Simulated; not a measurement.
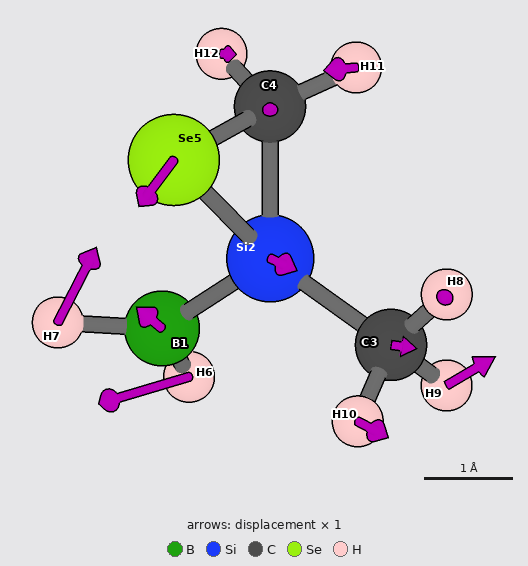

A relaxation of C₂H₇BSeSi (coarse preliminary run). The starting structure is drawn; purple arrows show the displacements, at their true length. The two geometries are superimposed by the best rigid fit.

A ball-and-stick model, seen at a tilt.

The start comes from a force field.

The calculation used RKS PBE-D4/def2-SVP.

Input
```yaml
crystal:
  periodic: [false, false, false]
  atoms:
    - {symbol: B, position_ang: [-0.614200, 1.885000, 0.180900]}
    - {symbol: Si, position_ang: [-0.086400, 0.086800, -0.022000]}
    - {symbol: C, position_ang: [1.238200, -0.596800, 1.049700]}
    - {symbol: C, position_ang: [-0.937400, -1.047000, -1.097400]}
    - {symbol: Se, position_ang: [0.371100, -0.391600, -2.280700]}
    - {symbol: H, position_ang: [-0.996400, 2.352400, 1.225000]}
    - {symbol: H, position_ang: [-0.655600, 2.644500, -0.768700]}
    - {symbol: H, position_ang: [1.473300, -1.650900, 0.812500]}
    - {symbol: H, position_ang: [0.978300, -0.486100, 2.170300]}
    - {symbol: H, position_ang: [2.210100, -0.029700, 0.911300]}
    - {symbol: H, position_ang: [-0.894300, -2.126400, -0.805400]}
    - {symbol: H, position_ang: [-2.009600, -0.695300, -1.341500]}
basis:
  gaussian: {orbitals: def2-SVP}
hamiltonian: {xc: pbe, dispersion: d4}
relax: {f_tol: 0.03, max_steps: 200}
```

> Which element moves most?

Hydrogen: up to 1.87 Å, against 1.00 Å for selenium.

> What did the optimiser do to the structure, and how much energy did it gain?

After 20 accepted moves (22 points after the start) the energy has fallen by 1.371 eV. The largest force component goes from 3.9 to 0.0099 eV/Å. The line search rejected the trial steps at points 14, 16 of the run, counted from 0. The largest move after the best rigid fit is that of H6, 1.87 Å. Largest moves by element: H 1.87 Å, Se 1.00 Å, B 0.50 Å, Si 0.46 Å, C 0.31 Å. Among the contacts that change: B1–Se5 3.495 → 2.190 Å, C4–Se5 1.882 → 2.024 Å, Si2–C4 1.779 → 1.890 Å, B1–Si2 1.885 → 1.993 Å. Among the angles between lasting bonds that change: B1–Si2–Se5 110.6° → 59.6°, B1–Si2–C4 122.6° → 96.2°, B1–Si2–C3 119.6° → 136.8°. The run took of the order of 70 core-seconds on a shared host.
